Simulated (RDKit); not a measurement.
# One shape, several levels: C2H6OSi2 (SMILES C#C[SiH2][SiH2]O)

Aim: a comparison of 3 runs (MMFF94, UFF, extended Hückel) of C2H6OSi2. The job is set up through a Python script.

Program for the calculation: RDKit 2026.09.1.

1 further run of the same task is left out (set aside as unsound or not needed).

### Step 1. The structure to begin with

C2H6OSi2 has 11 atoms, charge 0, and is taken as a singlet. SMILES: `C#C[SiH2][SiH2]O`. Geometry: relaxed at GFN2-xTB. This is one conformer, not always the lowest.

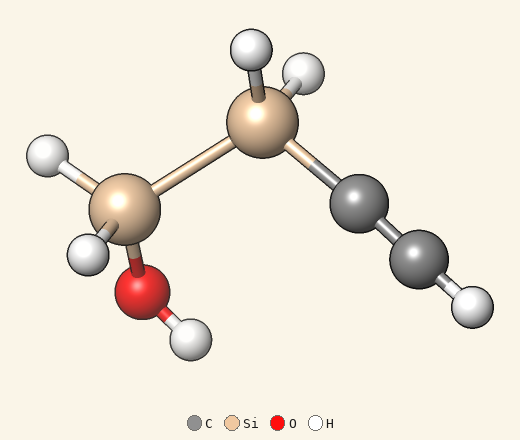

The structure, seen from a chosen angle (carbon grey, silicon light orange, oxygen red, hydrogen white).

### Step 2. A single-point energy at MMFF94 (run 1)

mol.sdf

```

     RDKit          3D

 11 10  0  0  0  0  0  0  0  0999 V2000
   -1.1030    0.2484    2.5406 C   0  0  0  0  0  0  0  0  0  0  0  0
   -0.3248   -0.1729    1.7253 C   0  0  0  0  0  0  0  0  0  0  0  0
    0.8474   -0.7570    0.4097 Si  0  0  0  0  0  4  0  0  0  0  0  0
    0.4746    0.4171   -1.5424 Si  0  0  0  0  0  4  0  0  0  0  0  0
   -1.0570    0.2238   -2.0688 O   0  0  0  0  0  0  0  0  0  0  0  0
   -1.7782    0.6018    3.2669 H   0  0  0  0  0  0  0  0  0  0  0  0
    2.1972   -0.5586    0.9583 H   0  0  0  0  0  0  0  0  0  0  0  0
    0.6151   -2.2090    0.3295 H   0  0  0  0  0  0  0  0  0  0  0  0
    0.7406    1.8544   -1.3815 H   0  0  0  0  0  0  0  0  0  0  0  0
    1.2032   -0.0793   -2.7062 H   0  0  0  0  0  0  0  0  0  0  0  0
   -1.8151    0.4313   -1.5314 H   0  0  0  0  0  0  0  0  0  0  0  0
  2  1  3  0
  3  2  1  0
  4  3  1  0
  5  4  1  0
  6  1  1  0
  7  3  1  0
  8  3  1  0
  9  4  1  0
 10  4  1  0
 11  5  1  0
M  END
$$$$
```

job.py

```python
# MMFF94 energy with RDKit
import json
import numpy as np
from rdkit import Chem
from rdkit.Chem import AllChem

mol = Chem.MolFromMolFile("mol.sdf", removeHs=False)
symbols = [a.GetSymbol() for a in mol.GetAtoms()]
start = mol.GetConformer().GetPositions().copy()

props = AllChem.MMFFGetMoleculeProperties(mol, mmffVariant="MMFF94")
ff = AllChem.MMFFGetMoleculeForceField(mol, props)
e = ff.CalcEnergy()
g = np.array(ff.CalcGrad()).reshape(-1, 3)
print(f"MMFF94 energy {e:.5f} kcal/mol, gradient norm {np.linalg.norm(g):.4f} kcal/mol/angstrom")
print("atom  type  charge   gradient")
for i, a in enumerate(symbols):
    print(f"{a:<2}{i + 1:<3} {props.GetMMFFAtomType(i):4d} {props.GetMMFFPartialCharge(i):8.4f}  " + " ".join(f"{c:9.4f}" for c in g[i]))
names = ["Bond", "Angle", "StretchBend", "Oop", "Torsion", "VdW", "Ele"]
terms = []
for name in names:
    for other in names:
        getattr(props, f"SetMMFF{other}Term")(other == name)
    terms.append(AllChem.MMFFGetMoleculeForceField(mol, props).CalcEnergy())
    print(f"{name:<12} {terms[-1]:11.5f} kcal/mol")
json.dump(dict(symbols=symbols, start=start.tolist(), energy=e, gradient=g.tolist(), charges_other=[props.GetMMFFPartialCharge(i) for i in range(len(symbols))], atom_types=[str(props.GetMMFFAtomType(i)) for i in range(len(symbols))], energy_term_names=names, energy_terms=terms), open("results.json", "w"))
```

Run with:

```console
python job.py
```

Standard output:

```text
MMFF94 energy 43.72744 kcal/mol, gradient norm 47.4735 kcal/mol/angstrom
atom  type  charge   gradient
C 1      4  -0.1770   -11.2994    7.8297    9.3704
C 2      4  -0.2940    11.6410   -9.9376   -5.9101
Si3     19   0.6940    -0.9911   -0.3518   -1.5331
Si4     19   0.6974    -5.8294    5.0198   -7.2408
O 5      6  -0.6974     8.4951    6.5933   22.4634
H 6      5   0.1770     7.4890   -4.2826   -7.7698
H 7      5  -0.2000    -7.2586   -0.7338    1.5266
H 8      5  -0.2000    -1.0248    5.3749    5.6570
H 9      5  -0.2000    -0.6908   -4.6678   -0.7761
H 10     5  -0.2000   -13.1736    2.3493    1.6459
H 11    21   0.4000    12.6427   -7.1934  -17.4334
Bond             0.81810 kcal/mol
Angle            2.96896 kcal/mol
StretchBend      0.04975 kcal/mol
Oop              0.00000 kcal/mol
Torsion          0.68474 kcal/mol
VdW             -0.54121 kcal/mol
Ele             39.74710 kcal/mol
```

Wall time 0.16 s (1 thread of Arm Neoverse V2, shared host).

### Step 3. A single-point energy at UFF (run 2)

mol.xyz

```xyz
11

C     -1.102990     0.248400     2.540570
C     -0.324760    -0.172890     1.725320
Si     0.847400    -0.757000     0.409670
Si     0.474560     0.417080    -1.542350
O     -1.057040     0.223850    -2.068800
H     -1.778170     0.601820     3.266910
H      2.197210    -0.558640     0.958300
H      0.615100    -2.209030     0.329510
H      0.740600     1.854450    -1.381520
H      1.203180    -0.079320    -2.706240
H     -1.815070     0.431290    -1.531370
```

run.py

```python
# UFF energy with RDKit
import json
import numpy as np
from rdkit import Chem
from rdkit.Chem import AllChem
from rdkit.Chem import rdDetermineBonds

m = Chem.MolFromXYZFile("mol.xyz")
rdDetermineBonds.DetermineBonds(m, charge=0)
print("perceived SMILES:", Chem.MolToSmiles(Chem.RemoveHs(m)))
symbols = [a.GetSymbol() for a in m.GetAtoms()]
start = m.GetConformer().GetPositions().copy()

ff = AllChem.UFFGetMoleculeForceField(m)
e = ff.CalcEnergy()
g = np.array(ff.CalcGrad()).reshape(-1, 3)
print(f"UFF energy {e:.5f} kcal/mol, gradient norm {np.linalg.norm(g):.4f} kcal/mol/angstrom")
json.dump(dict(symbols=symbols, start=start.tolist(), energy=e, gradient=g.tolist()), open("results.json", "w"))
```

Run with:

```console
python run.py
```

Standard output:

```text
perceived SMILES: C#C[SiH2][SiH2]O
UFF energy 11.99522 kcal/mol, gradient norm 131.1840 kcal/mol/angstrom
```

Run time: 0.16 s. Hardware: 1 thread of Arm Neoverse V2, shared host.

### Step 4. Energy and one-electron properties at extended Hückel (run 3)

mol.xyz is that of step 3.

ff.py

```python
# eht eht with RDKit
import json
import numpy as np
from rdkit import Chem
from rdkit.Chem import AllChem
from rdkit.Chem import rdDetermineBonds
from rdkit.Chem import rdEHTTools

mol = Chem.MolFromXYZFile("mol.xyz")
symbols = [a.GetSymbol() for a in mol.GetAtoms()]
start = mol.GetConformer().GetPositions().copy()

ok, res = rdEHTTools.RunMol(mol, keepOverlapAndHamiltonianMatrices=True)
if not ok:
    raise RuntimeError("the extended Hueckel run failed")
eps = np.array(res.GetOrbitalEnergies())
nel = res.numElectrons
homo = (nel + 1) // 2 - 1
print(f"{res.numOrbitals} orbitals, {nel} valence electrons, sum of one-electron energies {res.totalEnergy:.4f} eV")
for i in range(max(0, homo - 3), min(len(eps), homo + 6)):
    print(f"{i + 1:4d} {eps[i]:10.4f} eV", "(HOMO)" if i == homo else "(LUMO)" if i == homo + 1 else "")
q = np.array(res.GetAtomicCharges())
print("Mulliken charges:", " ".join(f"{a}{i + 1}={c:+.3f}" for i, (a, c) in enumerate(zip(symbols, q))))
op = res.GetReducedOverlapPopulationMatrix()
pairs = [(k, i, op[i * (i + 1) // 2 + k]) for i in range(len(symbols)) for k in range(i) if abs(op[i * (i + 1) // 2 + k]) > 0.1]
print("reduced overlap populations above 0.1")
for k, i, p in pairs:
    print(f"  {symbols[k]}{k + 1}-{symbols[i]}{i + 1} {p:7.3f}")
json.dump(dict(symbols=symbols, start=start.tolist(), energy=res.totalEnergy * 23.060548, homo=eps[homo], lumo=eps[homo + 1] if homo + 1 < len(eps) else None, orbital_energies=eps.round(4).tolist(), charges_mulliken=q.tolist(), bond_orders=[[k + 1, i + 1, round(p, 4)] for k, i, p in pairs], nel=nel), open("results.json", "w"))
```

Run with:

```console
python ff.py
```

Standard output:

```text
!!! Warning !!! Distance between atoms 11 and 5 (0.952088 A) is suspicious.
26 orbitals, 28 valence electrons, sum of one-electron energies -499.8191 eV
  11   -14.0951 eV
  12   -13.6490 eV
  13   -13.4550 eV
  14   -12.4502 eV (HOMO)
  15    -7.1564 eV (LUMO)
  16    -6.9939 eV
  17     0.3158 eV
  18     2.3944 eV
  19     5.8799 eV
Mulliken charges: C1=-0.197 C2=-0.284 Si3=+0.787 Si4=+1.112 O5=-1.024 H6=+0.114 H7=-0.224 H8=-0.225 H9=-0.233 H10=-0.246 H11=+0.421
reduced overlap populations above 0.1
  C1-C2   1.925
  C2-Si3   0.740
  Si3-Si4   0.831
  Si4-O5   0.473
  C1-H6   0.793
  Si3-H7   0.733
  Si3-H8   0.730
  Si4-H9   0.733
  Si4-H10   0.737
  O5-H11   0.624
```

It took 0.16 s on 1 thread of Arm Neoverse V2, shared host.

Atomic charges (e):

| atom | Mulliken |
| --- | --- |
| C1 | -0.197 |
| C2 | -0.284 |
| Si3 | +0.787 |
| Si4 | +1.112 |
| O5 | -1.024 |
| H6 | +0.114 |
| H7 | -0.224 |
| H8 | -0.225 |
| H9 | -0.233 |
| H10 | -0.246 |
| H11 | +0.421 |

### Step 5. All runs side by side

| run | level | task | energy (Eh) | largest force (eV/Å) | wall time |
| --- | --- | --- | --- | --- | --- |
| 1 | MMFF94 | energy | 0.069684 | 1.080 | 0.16 s |
| 2 | UFF | energy | 0.019116 | 4.070 | 0.16 s |
| 3 | extended Hückel | properties | -18.368014 | – | 0.16 s |

### Step 6. Results

```
                      quantity         value
run 3: sum of orbital energies  -18.36801 Eh
            run 3: HOMO energy     -12.45 eV
            run 3: LUMO energy      -7.16 eV
          run 3: HOMO–LUMO gap       5.29 eV
```

What this shows: Force-field and semi-empirical energies have zeros of their own, so their totals don't compare. All runs together took 0.48 s, the longest 0.16 s.
